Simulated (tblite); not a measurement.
Geometry relaxation, with input and output: C4H7F3Ge (part 1 of 3)

The run: geometry relaxation of C4H7F3Ge. Method and program: GFN2-xTB geometry optimisation, gas phase (tblite 0.8.0).

It belongs to a series of runs on one base structure; here: H on Ge replaced by allyl.

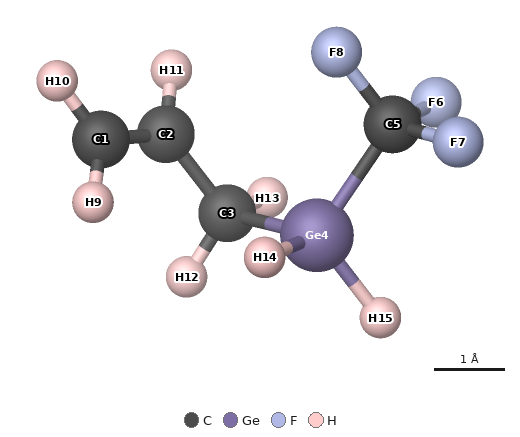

Fig. 1: The input geometry (ball-and-stick view, seen at a tilt; atoms are numbered from 1 in the order of the input). Sticks mark near contacts.

## Results in brief

| quantity | value |
| --- | --- |
| outcome | converged |
| total energy | −767.9600 eV |
| hardware | 1 CPU thread, shared host |
| wall time | 0.75 s |
| peak memory | 0.18 GiB |

## The input
```
{"job": {"kind": "relax", "xc": "GFN2-xTB", "basis": "xTB"}, "charge": 0, "multiplicity": 1}
C      2.195600    -0.691600     0.364800
C      1.140800    -0.915100    -0.448700
C      0.369000     0.198000    -1.048900
Ge    -0.690100     1.141000     0.294800
C     -1.929300    -0.108200     1.154000
F     -2.740600    -0.678600     0.179600
F     -2.710500     0.578200     2.054200
F     -1.212800    -1.091600     1.803500
H      2.494600     0.321800     0.611500
H      2.740200    -1.521300     0.788800
H      0.874900    -1.946100    -0.680400
H      1.039200     0.916000    -1.552300
H     -0.343100    -0.209200    -1.800700
H      0.260300     1.729000     1.374200
H     -1.492600     2.285700    -0.368200
```

The first line tells a small driver script what to run in tblite; the rest is the geometry in Å.

Launch command:
```bash
OMP_NUM_THREADS=1 python <driver script> task.json out
```

## Log
```
step      E/eV     max force
  0    -767.61209    2.036
  1    -767.77195    1.577
  2    -767.86145    1.153
  3    -767.89568    0.517
  4    -767.90586    0.166
  5    -767.90846    0.174
  6    -767.91410    0.194
  7    -767.91737    0.246
  8    -767.92091    0.191
  9    -767.92239    0.082
 10    -767.92315    0.066
 11    -767.92368    0.081
 12    -767.92423    0.095
 13    -767.92463    0.064
 14    -767.92491    0.046
 15    -767.92516    0.051
 16    -767.92542    0.062
 17    -767.92565    0.056
 18    -767.92583    0.034
 19    -767.92600    0.049
 20    -767.92619    0.047
 21    -767.92639    0.047
 22    -767.92655    0.034
 23    -767.92669    0.032
 24    -767.92685    0.041
 25    -767.92707    0.049
 26    -767.92738    0.063
 27    -767.92779    0.058
 28    -767.92827    0.060
 29    -767.92880    0.065
 30    -767.92940    0.066
 31    -767.93012    0.069
 32    -767.93096    0.068
 33    -767.93200    0.098
 34    -767.93339    0.133
 35    -767.93519    0.138
 36    -767.93706    0.133
 37    -767.93845    0.110
 38    -767.93566    0.329
 39    -767.94044    0.127
 40    -767.94116    0.096
 41    -767.94288    0.075
 42    -767.94350    0.068
 43    -767.94428    0.069
 44    -767.94475    0.050
 45    -767.94508    0.046
 46    -767.94535    0.042
 47    -767.94558    0.047
 48    -767.94588    0.055
 49    -767.94627    0.090
 50    -767.94695    0.111
 51    -767.94773    0.089
 52    -767.94846    0.064
 53    -767.94904    0.062
 54    -767.94962    0.078
 55    -767.95030    0.092
 56    -767.95082    0.089
 57    -767.95127    0.073
 58    -767.95163    0.062
 59    -767.95219    0.060
 60    -767.95259    0.058
 61    -767.95301    0.043
 62    -767.95321    0.044
 63    -767.95337    0.038
 64    -767.95358    0.044
 65    -767.95383    0.040
 66    -767.95406    0.038
 67    -767.95424    0.032
 68    -767.95439    0.031
 69    -767.95457    0.034
 70    -767.95473    0.047
 71    -767.95483    0.020
 72    -767.95489    0.020
 73    -767.95494    0.020
 74    -767.95502    0.025
 75    -767.95516    0.037
 76    -767.95531    0.033
 77    -767.95548    0.035
 78    -767.95563    0.029
 79    -767.95575    0.030
 80    -767.95585    0.025
 81    -767.95598    0.030
 82    -767.95615    0.044
 83    -767.95633    0.028
 84    -767.95648    0.028
 85    -767.95659    0.032
 86    -767.95670    0.032
 87    -767.95682    0.045
 88    -767.95696    0.023
 89    -767.95710    0.030
 90    -767.95722    0.029
 91    -767.95733    0.030
 92    -767.95744    0.029
 93    -767.95764    0.027
 94    -767.95786    0.036
 95    -767.95809    0.034
 96    -767.95827    0.029
 97    -767.95837    0.019
 98    -767.95841    0.013
 99    -767.95844    0.016
100    -767.95846    0.012
101    -767.95849    0.013
102    -767.95852    0.017
103    -767.95856    0.020
104    -767.95863    0.022
105    -767.95873    0.019
106    -767.95883    0.018
107    -767.95891    0.018
108    -767.95896    0.014
109    -767.95900    0.016
110    -767.95907    0.019
111    -767.95918    0.022
112    -767.95933    0.036
113    -767.95938    0.040
114    -767.95955    0.026
115    -767.95962    0.019
116    -767.95967    0.018
117    -767.95969    0.013
118    -767.95972    0.015
119    -767.95975    0.016
120    -767.95980    0.018
121    -767.95985    0.017
122    -767.95991    0.021
123    -767.95996    0.018
124    -767.95999    0.012
125    -767.96001    0.009
```

## Trajectory as extended XYZ (Å, eV, eV/Å), 32 of the 126 frames kept, from step=0 to step=125
```
15
Properties=species:S:1:pos:R:3:forces:R:3 step=0 energy=-767.61209
C     2.1956   -0.6916    0.3648   -1.2160  -0.3380  -0.8260
C     1.1408   -0.9151   -0.4487    1.7030  -0.1620   1.1040
C     0.3690    0.1980   -1.0489   -0.3780  -0.2720  -1.0090
Ge   -0.6901    1.1410    0.2948    0.8090   1.5550  -0.1170
C    -1.9293   -0.1082    1.1540   -0.3180  -0.2610   0.0800
F    -2.7406   -0.6786    0.1796    0.6570   0.2880   1.5560
F    -2.7105    0.5782    2.0542    0.4220  -1.2570  -0.6780
F    -1.2128   -1.0916    1.8035   -1.3410   0.7570  -0.5050
H     2.4946    0.3218    0.6115    0.0260  -0.2780  -0.0330
H     2.7402   -1.5213    0.7888    0.0260   0.2340  -0.0160
H     0.8749   -1.9461   -0.6804   -0.0880   0.3600   0.0210
H     1.0392    0.9160   -1.5523   -0.2870  -0.2820   0.1520
H    -0.3431   -0.2092   -1.8007    0.4420   0.2930   0.2070
H     0.2603    1.7290    1.3742   -0.5720  -0.2500  -0.2990
H    -1.4926    2.2857   -0.3682    0.1150  -0.3860   0.3630
15
Properties=species:S:1:pos:R:3:forces:R:3 step=4 energy=-767.90586
C     2.1852   -0.6985    0.3632   -0.0070  -0.0370  -0.0080
C     1.1645   -0.9179   -0.4449    0.0430  -0.0240   0.0070
C     0.3694    0.1831   -1.0670   -0.0300   0.0450  -0.0810
Ge   -0.6496    1.2023    0.2795    0.0620  -0.0600  -0.1280
C    -1.9111   -0.0831    1.1391   -0.0850  -0.0210   0.1020
F    -2.7252   -0.6790    0.2471    0.0090   0.0160  -0.0130
F    -2.7102    0.5170    2.0403   -0.0550  -0.0280   0.0500
F    -1.2767   -1.0736    1.7912    0.0010   0.0120   0.0070
H     2.4964    0.3046    0.6088    0.0560   0.0160   0.0150
H     2.7446   -1.5088    0.7905    0.0800  -0.0180   0.0620
H     0.8694   -1.9300   -0.6785   -0.0610  -0.0240  -0.0160
H     1.0290    0.9009   -1.5541    0.0620  -0.0570  -0.1380
H    -0.3304   -0.2037   -1.8084    0.0560  -0.0140  -0.0720
H     0.2308    1.7221    1.3657   -0.0520   0.0920   0.1280
H    -1.4905    2.2726   -0.3463   -0.0810   0.1010   0.0840
15
Properties=species:S:1:pos:R:3:forces:R:3 step=8 energy=-767.92091
C     2.1894   -0.7050    0.3650    0.0230   0.0070  -0.0160
C     1.1698   -0.9214   -0.4481   -0.0030   0.0050  -0.0100
C     0.3785    0.1821   -1.0866    0.0840  -0.0390   0.0060
Ge   -0.6413    1.2034    0.2655   -0.1140   0.0450   0.1460
C    -1.9189   -0.0783    1.1507    0.0250  -0.0110  -0.0410
F    -2.7250   -0.6764    0.2503   -0.0110   0.0270  -0.0130
F    -2.7263    0.5052    2.0539    0.0200   0.0180  -0.0170
F    -1.2819   -1.0723    1.7959    0.0280   0.0190   0.0220
H     2.5079    0.2995    0.6094   -0.0040  -0.0490  -0.0370
H     2.7592   -1.5077    0.8027   -0.0640   0.0210  -0.0230
H     0.8561   -1.9305   -0.6806    0.0230   0.0250   0.0260
H     1.0433    0.8854   -1.5888    0.0410  -0.0160  -0.0430
H    -0.3178   -0.2087   -1.8299    0.0240  -0.0250  -0.0010
H     0.2091    1.7405    1.3874   -0.0870  -0.0090  -0.0650
H    -1.5066    2.2922   -0.3207    0.0170  -0.0170   0.0670
15
Properties=species:S:1:pos:R:3:forces:R:3 step=12 energy=-767.92423
C     2.1917   -0.7062    0.3618    0.0050   0.0020  -0.0040
C     1.1715   -0.9209   -0.4497   -0.0050   0.0040   0.0100
C     0.3851    0.1827   -1.0889   -0.0240   0.0240   0.0000
Ge   -0.6494    1.2038    0.2713    0.0450  -0.0240  -0.0800
C    -1.9189   -0.0790    1.1502   -0.0110  -0.0090   0.0030
F    -2.7263   -0.6731    0.2493    0.0010  -0.0160   0.0050
F    -2.7263    0.5052    2.0537    0.0150   0.0190  -0.0130
F    -1.2796   -1.0692    1.7989   -0.0020  -0.0010  -0.0110
H     2.5117    0.2957    0.6042    0.0230   0.0240  -0.0210
H     2.7548   -1.5085    0.8036   -0.0150  -0.0350   0.0000
H     0.8561   -1.9295   -0.6773    0.0020  -0.0070   0.0090
H     1.0520    0.8790   -1.6005    0.0000  -0.0010   0.0290
H    -0.3100   -0.2128   -1.8322    0.0080   0.0010   0.0250
H     0.1933    1.7450    1.3870   -0.0150   0.0110   0.0220
H    -1.5100    2.2957   -0.3050   -0.0270   0.0080   0.0260
15
Properties=species:S:1:pos:R:3:forces:R:3 step=16 energy=-767.92542
C     2.1943   -0.7061    0.3599    0.0040  -0.0020   0.0080
C     1.1713   -0.9198   -0.4481    0.0030  -0.0050   0.0060
C     0.3872    0.1842   -1.0896    0.0200  -0.0240  -0.0070
Ge   -0.6479    1.2026    0.2642   -0.0310   0.0250   0.0470
C    -1.9181   -0.0794    1.1477    0.0150   0.0030  -0.0200
F    -2.7277   -0.6757    0.2501   -0.0060  -0.0170   0.0040
F    -2.7228    0.5097    2.0504    0.0130   0.0160  -0.0130
F    -1.2792   -1.0686    1.7984   -0.0020  -0.0050  -0.0050
H     2.5186    0.2966    0.5967    0.0250  -0.0180  -0.0080
H     2.7486   -1.5145    0.8032    0.0050   0.0100   0.0000
H     0.8564   -1.9293   -0.6733   -0.0160   0.0050   0.0120
H     1.0566    0.8772   -1.6002    0.0060   0.0190   0.0040
H    -0.3065   -0.2151   -1.8299   -0.0200   0.0010  -0.0240
H     0.1817    1.7482    1.3892    0.0020  -0.0060   0.0030
H    -1.5171    2.2980   -0.2924   -0.0190  -0.0010  -0.0090
15
Properties=species:S:1:pos:R:3:forces:R:3 step=20 energy=-767.92619
C     2.1967   -0.7070    0.3597    0.0000  -0.0090  -0.0140
C     1.1713   -0.9197   -0.4457   -0.0100   0.0090  -0.0080
C     0.3894    0.1833   -1.0911   -0.0260   0.0360   0.0140
Ge   -0.6509    1.2053    0.2649    0.0150  -0.0120  -0.0320
C    -1.9160   -0.0810    1.1425   -0.0100  -0.0130   0.0070
F    -2.7295   -0.6815    0.2516   -0.0030   0.0040  -0.0010
F    -2.7164    0.5171    2.0442   -0.0010  -0.0050  -0.0030
F    -1.2789   -1.0691    1.7964    0.0040   0.0030   0.0060
H     2.5301    0.2940    0.5894    0.0150  -0.0100  -0.0010
H     2.7463   -1.5176    0.8038    0.0180   0.0030   0.0110
H     0.8525   -1.9287   -0.6669   -0.0200   0.0020   0.0200
H     1.0598    0.8798   -1.5970   -0.0110  -0.0120  -0.0020
H    -0.3070   -0.2149   -1.8318    0.0300   0.0220   0.0060
H     0.1755    1.7490    1.3927    0.0040  -0.0050   0.0050
H    -1.5273    2.2990   -0.2865   -0.0050  -0.0110  -0.0080
15
Properties=species:S:1:pos:R:3:forces:R:3 step=24 energy=-767.92685
C     2.1997   -0.7099    0.3566    0.0150   0.0060   0.0010
C     1.1691   -0.9177   -0.4439   -0.0010   0.0000   0.0260
C     0.3890    0.1878   -1.0895    0.0360  -0.0190  -0.0070
Ge   -0.6525    1.2065    0.2622   -0.0130  -0.0020   0.0190
C    -1.9150   -0.0837    1.1386    0.0020   0.0110   0.0040
F    -2.7320   -0.6863    0.2526    0.0050   0.0010  -0.0020
F    -2.7120    0.5217    2.0386   -0.0160  -0.0130   0.0130
F    -1.2781   -1.0692    1.7964   -0.0020   0.0000   0.0030
H     2.5442    0.2883    0.5822   -0.0010   0.0090  -0.0140
H     2.7483   -1.5189    0.8061   -0.0120  -0.0100  -0.0180
H     0.8426   -1.9266   -0.6559   -0.0250   0.0150   0.0110
H     1.0612    0.8807   -1.5957    0.0180   0.0210  -0.0020
H    -0.3018   -0.2097   -1.8341   -0.0090   0.0040  -0.0040
H     0.1702    1.7479    1.3958   -0.0060  -0.0090  -0.0180
H    -1.5373    2.2968   -0.2838    0.0100  -0.0130  -0.0110
15
Properties=species:S:1:pos:R:3:forces:R:3 step=28 energy=-767.92827
C     2.2126   -0.7140    0.3482   -0.0320   0.0040   0.0200
C     1.1627   -0.9121   -0.4293    0.0220   0.0080  -0.0550
C     0.3996    0.1961   -1.0881   -0.0350   0.0330  -0.0130
Ge   -0.6582    1.2052    0.2576   -0.0180  -0.0160   0.0070
C    -1.9151   -0.0881    1.1340   -0.0070   0.0050   0.0130
F    -2.7350   -0.6956    0.2539    0.0170   0.0000   0.0130
F    -2.7102    0.5251    2.0320   -0.0140  -0.0290   0.0070
F    -1.2766   -1.0686    1.7982   -0.0190   0.0030  -0.0070
H     2.5781    0.2799    0.5572    0.0170   0.0130  -0.0340
H     2.7482   -1.5280    0.8036   -0.0050  -0.0180  -0.0060
H     0.8061   -1.9144   -0.6222    0.0000  -0.0080   0.0290
H     1.0724    0.8910   -1.5911    0.0440   0.0000   0.0400
H    -0.2894   -0.1937   -1.8385    0.0040  -0.0370  -0.0090
H     0.1562    1.7410    1.3954    0.0180   0.0240   0.0160
H    -1.5558    2.2842   -0.2847    0.0060   0.0170  -0.0210
15
Properties=species:S:1:pos:R:3:forces:R:3 step=32 energy=-767.93096
C     2.2242   -0.7184    0.3391    0.0070   0.0010  -0.0550
C     1.1571   -0.9011   -0.4199   -0.0410  -0.0060   0.0350
C     0.4104    0.2134   -1.0891    0.0130  -0.0480   0.0190
Ge   -0.6704    1.2016    0.2543    0.0350   0.0480  -0.0080
C    -1.9187   -0.0934    1.1331   -0.0190  -0.0280   0.0120
F    -2.7350   -0.7093    0.2571   -0.0190  -0.0100  -0.0280
F    -2.7164    0.5190    2.0283   -0.0270  -0.0020   0.0190
F    -1.2786   -1.0687    1.8013    0.0220  -0.0260   0.0220
H     2.6320    0.2685    0.5079    0.0040  -0.0580  -0.0350
H     2.7441   -1.5440    0.7957   -0.0380   0.0510   0.0070
H     0.7508   -1.8943   -0.5621    0.0470   0.0200  -0.0010
H     1.1012    0.9074   -1.5711   -0.0430  -0.0160   0.0440
H    -0.2682   -0.1788   -1.8488    0.0470   0.0160  -0.0240
H     0.1412    1.7371    1.3961   -0.0010   0.0340  -0.0050
H    -1.5781    2.2690   -0.2957    0.0140   0.0250  -0.0030
15
Properties=species:S:1:pos:R:3:forces:R:3 step=36 energy=-767.93706
C     2.2533   -0.7302    0.2969    0.0360  -0.0560  -0.0110
C     1.1322   -0.8792   -0.3868    0.0390   0.0050   0.0990
C     0.4325    0.2409   -1.0823   -0.0200  -0.0120   0.0150
Ge   -0.6922    1.2063    0.2441   -0.0950  -0.0810   0.0460
C    -1.9299   -0.1137    1.1315    0.0360   0.0490  -0.0230
F    -2.7407   -0.7446    0.2594    0.0350   0.0030   0.0270
F    -2.7349    0.5026    2.0202    0.0100  -0.0350  -0.0240
F    -1.2793   -1.0746    1.8134   -0.0280   0.0270  -0.0390
H     2.7604    0.2191    0.3764   -0.0320  -0.0020  -0.0640
H     2.7211   -1.5650    0.7855    0.0420  -0.0300   0.0580
H     0.6446   -1.8433   -0.4232    0.0070  -0.0230  -0.0310
H     1.1537    0.9372   -1.5086   -0.0230   0.0370   0.0050
H    -0.1998   -0.1406   -1.8835   -0.0280   0.0340  -0.0400
H     0.1017    1.7457    1.3982   -0.0090   0.0500  -0.0320
H    -1.6270    2.2473   -0.3145    0.0300   0.0350   0.0140
15
Properties=species:S:1:pos:R:3:forces:R:3 step=40 energy=-767.94116
C     2.2696   -0.7407    0.2766    0.0050  -0.0340   0.0440
C     1.1224   -0.8712   -0.3646    0.0130  -0.0220  -0.0400
C     0.4383    0.2493   -1.0756   -0.0150   0.0230   0.0090
Ge   -0.7088    1.2030    0.2440    0.0050  -0.0040  -0.0300
C    -1.9330   -0.1198    1.1296   -0.0250  -0.0040   0.0100
F    -2.7398   -0.7585    0.2607    0.0190  -0.0060  -0.0140
F    -2.7430    0.4919    2.0155   -0.0150   0.0020   0.0080
F    -1.2806   -1.0754    1.8151    0.0120   0.0060  -0.0220
H     2.8074    0.1941    0.3124   -0.0250  -0.0140  -0.0490
H     2.7143   -1.5738    0.7886    0.0800  -0.0340   0.0400
H     0.6081   -1.8232   -0.3701    0.0010   0.0060   0.0030
H     1.1686    0.9518   -1.4777   -0.0260   0.0230   0.0260
H    -0.1714   -0.1211   -1.9012   -0.0190   0.0120   0.0340
H     0.0843    1.7574    1.3934   -0.0270   0.0290  -0.0380
H    -1.6407    2.2442   -0.3205    0.0170   0.0170   0.0200
15
Properties=species:S:1:pos:R:3:forces:R:3 step=44 energy=-767.94475
C     2.2815   -0.7573    0.2654    0.0060  -0.0050  -0.0140
C     1.1193   -0.8712   -0.3531   -0.0050  -0.0110  -0.0060
C     0.4423    0.2553   -1.0655    0.0300  -0.0100   0.0220
Ge   -0.7218    1.2027    0.2407   -0.0120  -0.0150   0.0030
C    -1.9414   -0.1242    1.1317    0.0110   0.0110  -0.0170
F    -2.7354   -0.7704    0.2566   -0.0060   0.0050  -0.0010
F    -2.7592    0.4765    2.0171   -0.0030  -0.0180  -0.0160
F    -1.2786   -1.0756    1.8134    0.0030   0.0190  -0.0050
H     2.8379    0.1668    0.2473    0.0110  -0.0090   0.0200
H     2.7251   -1.5817    0.7974    0.0070   0.0220  -0.0430
H     0.5794   -1.8079   -0.3273   -0.0210  -0.0140   0.0050
H     1.1735    0.9702   -1.4421    0.0170   0.0070   0.0000
H    -0.1507   -0.1029   -1.9083   -0.0150  -0.0160   0.0450
H     0.0667    1.7788    1.3782    0.0020   0.0220   0.0190
H    -1.6428    2.2490   -0.3253   -0.0240   0.0140  -0.0120
15
Properties=species:S:1:pos:R:3:forces:R:3 step=48 energy=-767.94588
C     2.2870   -0.7627    0.2578    0.0110  -0.0130  -0.0170
C     1.1183   -0.8722   -0.3487    0.0010   0.0190   0.0330
C     0.4494    0.2585   -1.0594   -0.0290   0.0090   0.0040
Ge   -0.7271    1.2034    0.2384    0.0090   0.0520   0.0170
C    -1.9421   -0.1254    1.1267   -0.0110  -0.0010   0.0030
F    -2.7366   -0.7758    0.2554    0.0050  -0.0070  -0.0150
F    -2.7612    0.4740    2.0110   -0.0180   0.0060   0.0050
F    -1.2761   -1.0718    1.8116    0.0100  -0.0050  -0.0050
H     2.8542    0.1543    0.2292   -0.0050   0.0070   0.0000
H     2.7302   -1.5847    0.7904    0.0220  -0.0370  -0.0110
H     0.5638   -1.8011   -0.3077    0.0190   0.0130  -0.0030
H     1.1811    0.9758   -1.4324    0.0000  -0.0310   0.0010
H    -0.1462   -0.0997   -1.8997   -0.0050  -0.0060  -0.0050
H     0.0555    1.7866    1.3789   -0.0140   0.0100   0.0070
H    -1.6546    2.2490   -0.3251    0.0040  -0.0170  -0.0120
15
Properties=species:S:1:pos:R:3:forces:R:3 step=52 energy=-767.94846
C     2.3101   -0.7860    0.2295   -0.0160   0.0370   0.0500
C     1.1122   -0.8654   -0.3225    0.0330  -0.0240   0.0050
C     0.4539    0.2702   -1.0358    0.0010  -0.0290   0.0300
Ge   -0.7413    1.2196    0.2415   -0.0030   0.0250   0.0160
C    -1.9508   -0.1252    1.1190    0.0070   0.0060   0.0090
F    -2.7309   -0.7892    0.2450    0.0260   0.0070  -0.0290
F    -2.7848    0.4551    2.0016   -0.0040   0.0140   0.0090
F    -1.2678   -1.0610    1.8027   -0.0050  -0.0090   0.0120
H     2.8910    0.1215    0.1728    0.0230  -0.0180  -0.0120
H     2.7554   -1.6080    0.7630   -0.0210  -0.0130  -0.0540
H     0.5332   -1.7771   -0.2551    0.0210  -0.0120   0.0150
H     1.2009    0.9772   -1.3987   -0.0520  -0.0110  -0.0280
H    -0.1347   -0.0940   -1.8792    0.0130   0.0370  -0.0160
H     0.0252    1.8226    1.3839   -0.0350  -0.0020   0.0060
H    -1.6760    2.2476   -0.3415    0.0120  -0.0100  -0.0130
15
Properties=species:S:1:pos:R:3:forces:R:3 step=56 energy=-767.95082
C     2.3251   -0.7980    0.2173    0.0530  -0.0430  -0.0090
C     1.1131   -0.8632   -0.3002   -0.0750   0.0220  -0.0430
C     0.4540    0.2739   -1.0082    0.0010   0.0230  -0.0370
Ge   -0.7529    1.2366    0.2481    0.0020  -0.0580  -0.0160
C    -1.9557   -0.1220    1.1141    0.0150   0.0050   0.0050
F    -2.7166   -0.7948    0.2286    0.0220   0.0360   0.0050
F    -2.8044    0.4424    1.9938    0.0060  -0.0190  -0.0190
F    -1.2628   -1.0520    1.7972   -0.0250   0.0070   0.0230
H     2.9231    0.0936    0.1285    0.0480   0.0290   0.0190
H     2.7728   -1.6346    0.7235    0.0080  -0.0020   0.0180
H     0.5227   -1.7638   -0.2115   -0.0050  -0.0610   0.0280
H     1.2026    0.9732   -1.3784    0.0010   0.0540   0.0020
H    -0.1265   -0.0839   -1.8600   -0.0360  -0.0140   0.0100
H    -0.0094    1.8555    1.3933   -0.0150   0.0150   0.0320
H    -1.6895    2.2451   -0.3599    0.0030   0.0080  -0.0180
```

Hardware used: one thread of Arm Neoverse V1. The machine was shared with other jobs.
